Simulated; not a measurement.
# Simulated STM of Ag(100)-(2x1) missing row, part 3 of 3

Wanted: filled- and empty-state images of Ag(100)-(2x1) missing row.

Plane-wave DFT, PBEsol, built-in PAW (the session's first sound run).

So far, work function, upper face (eV): step 2 (relaxing the slab) 4.19; step 3 (band densities for the images) 4.20.

### Step 5. A changed input: scf.eigensolver.kind = "davidson"

Level of this step: plane-wave DFT, PBEsol, built-in PAW; Tersoff-Hamann images.

Another changed input: it repeats the earlier run that gave the images with scf.eigensolver.kind to davidson; its output block differs too.

File input.yaml:

```yaml
crystal:
  lattice:
    - [5.7841334701, 0.0, 0.0]
    - [0.0, 2.8920667351, 0.0]
    - [0.0, 0.0, 23.135]
  atoms:
    - { symbol: Ag, position: [0.25, 0.5, 0.3674086881] }
    - { symbol: Ag, position: [0.75, 0.5, 0.3674086881] }
    - { symbol: Ag, position: [0.0, 0.0, 0.455802896] }
    - { symbol: Ag, position: [0.5, 0.0, 0.455802896] }
    - { symbol: Ag, position: [0.2571070238, 0.5, 0.5420674355] }
    - { symbol: Ag, position: [0.7428929762, 0.5, 0.5420674355] }
    - { symbol: Ag, position: [0.0, 0.0, 0.6211878658] }
kpoints:
  mp_grid: { grid: [10, 20, 1] }
hamiltonian:
  xc: pbesol
scf:
  occupations: { method: fermi_dirac, width: 0.05 }
  convergence: { dr2_threshold: 1.0e-09 }
  n_extra_bands: 17
  eigensolver: { kind: davidson }
efield:
  axis: 3
  dipole_correction: true
  ramp_position: 0.97
  ramp_width: 0.06
output:
  band_densities: [{ e_range: [-1.0, 0] }, { e_range: [0, 1.0] }]
  write_potential: true
  write_density: true
  volumetric_format: npy
```

Command:

```sh
$ dft run input.yaml --threads 4 --pin off --max-ram 6144MiB --backend cpu --events-out ev --progress --plain --runs-dir out
```

Numbers of over 12 decimals in the logs are rounded to 6 here.

The program printed:

```text
[...]
Crystal: 7 atoms, lattice volume = 387.005 Å³
Basis set: ecut = 420 eV, 7567 PW (Γ)
Bands: 84, of which v1, the nominal top of the filled ones, is band 67 counted from 1 (66 counted from 0)
Symmetry: 4 space group operations
[...]
k-points: 66 of 200
[...]
SCF iter   1: F=—  HF=-52653.174840 eV  |F-HF|=—  |Δ(HF+E_count)|=         —  Δρ=5.24e-3  dr2=1.02e-1  ethr=1.77e-3  p=0.011 e·Å  D=5.18e-3 V/Å  ΔV_dip=-0.12 eV  dr2_dipole=7.52e-5  V_vac-E_F(+/−)=4.25/4.37 eV  ⟨swp⟩=13.3  Hψ=29277  notcnv=0  reapply=30
[...]
SCF iter   9: F=-52653.147847 eV  HF=-52653.147847 eV  |F-HF|=4.15e-10  |Δ(HF+E_count)|=   7.06e-9  Δρ=4.30e-7  dr2=6.93e-10  ethr=8.70e-12  p=0.012 e·Å  D=5.80e-3 V/Å  ΔV_dip=-0.13 eV  dr2_dipole=6.32e-13  V_vac-E_F(+/−)=4.20/4.33 eV  ⟨swp⟩=3.0  Hψ=12298  notcnv=0  defer=1
SCF 1 converged in 9 iterations: F = -52653.147847 eV  dr2 = 6.93e-10
[...]
SCF converged after 9 iterations
Free energy (F): -52653.147847 eV
[...]
Internal energy: -52653.131677 eV  (E = F + TS)
E sigma→0 (E₀):  -52653.139762 eV
Entropy (-TS):   -0.016170 eV (-2.310 meV/atom)
Fermi energy:    2.355620 eV
Dipole field:    D = 0.005798 V/Å  (p = 0.012400 e·Å, saw-weighted, corrected)
Work function:   Φ+ = 4.1993 eV   Φ− = 4.3335 eV
[...]
--- Band table (eV; the first three rows and the last of 66) ---
  k-point 0: bands = [... 63 lower, -0.4192, -0.3715, 0.2324, 1.9159, 2.1967, 2.5324, 2.8074, 3.8636, ... 13 higher]
  k-point 1: bands = [... 63 lower, -0.4727, -0.4274, 0.3527, 1.9881, 2.2540, 2.6328, 2.9007, 3.9315, ... 13 higher]
  k-point 2: bands = [... 63 lower, -0.5164, -0.4087, 0.6113, 2.1846, 2.4136, 2.9010, 3.1768, 4.1249, ... 13 higher]
  k-point 65: bands = [... 63 lower, 3.0072, 3.1951, 3.1959, 3.2714, 4.2324, 4.5256, 4.6779, 5.6426, ... 13 higher]
--- Band densities, each state counted as filled ---
  window                                       electrons  max residual (eV)  cut levels
  e_range: [-1, 0]                              1.870000             6.0e-6           0
  e_range: [0, 1]                               2.200000             2.5e-4           0
```

Elapsed: 89 s, on 4 threads of Arm Neoverse V2, shared host; peak memory 2.1 GiB.

Numbers from this step:

| Property | Result |
| --- | --- |
| work function, lower face | 4.333 eV |
| dipole along the normal | 0.01240 e·Å |
| step between the vacuum levels | -0.1341 eV |

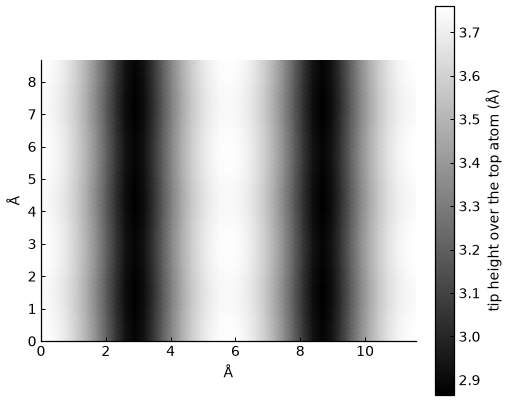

Tip height over the top atom over a1 and a2. Constant current at the density 3.992e-05 e/Å^3, sample bias -1 V. The cell is repeated, with its origin at the lower left corner.

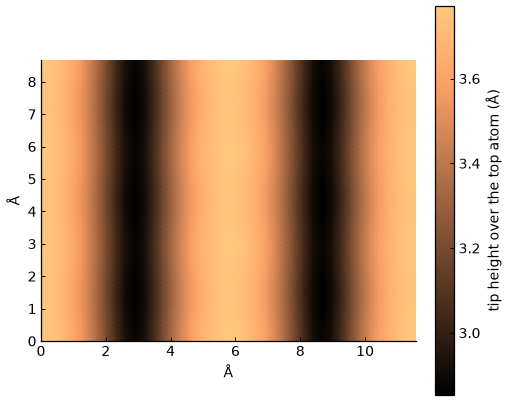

Tip height over the top atom over a1 and a2. Constant current at the density 1.245e-04 e/Å^3, sample bias +1 V. The cell is repeated, with its origin at the lower left corner.

```csv
quantity,this run,earlier run,difference
"work function, upper face (eV)",4.199,4.199,4.0e-5
"work function, lower face (eV)",4.333,4.334,-3.0e-5
dipole along the normal (e·Å),0.01240,0.01241,-6.5e-6
decay constant at -1 V (Å⁻¹),1.188,1.188,-1.7e-6
"corrugation at -1 V, setpoint from 3.5 Å (Å)",0.8949,0.8949,7.3e-7
decay constant at +1 V (Å⁻¹),1.004,1.004,4.9e-6
"corrugation at +1 V, setpoint from 3.5 Å (Å)",0.9171,0.9171,-8.8e-6
```

Nothing in the table moves by 0.01 in its unit (for the dipole 0.5 % and 5e-5 e·Å).

### Step 6. What came out

| Quantity | Value |
| --- | --- |
| work function | 4.20 eV |
| filled states, sample bias -0.3 V, setpoint the mean density at 3.5 Å | corrugation 0.74 Å, highest over Ag |
| filled states, sample bias -1 V, setpoint the mean density at 3.5 Å | corrugation 0.89 Å, highest over Ag |
| filled states, sample bias -2 V, setpoint the mean density at 3.5 Å | corrugation 0.88 Å, highest over Ag |
| empty states, sample bias +0.3 V, setpoint the mean density at 3.5 Å | corrugation 0.83 Å, highest over Ag |
| empty states, sample bias +1 V, setpoint the mean density at 3.5 Å | corrugation 0.92 Å, highest over Ag |
| empty states, sample bias +2 V, setpoint the mean density at 3.5 Å | corrugation 0.95 Å, highest over Ag |

In words: The bright spots lie over Ag in the filled states and over Ag in the empty states, with corrugations from 0.74 to 0.95 Å. Between 3 and 5 Å the density falls as exp(−2κz) with κ from 0.94 to 1.21 Å⁻¹, so the current drops by a factor of 6.6 to 11 per ångström. The Tersoff-Hamann model takes an s-wave tip and leaves out forces between tip and sample. The in-plane cell was held at the value typed in, not relaxed. Spin-orbit coupling is left out, which matters for the bands of elements this heavy.

[Logs are printed without paths, hosts, clocks, repeated set-up lines and the standing remarks that a program may print on its own settings, such as how far it seeks lower states.]

[Hosts, paths, dates, database ids (printed as entryN), source tags and the programs' standing remarks are cut or masked in the printed files.]
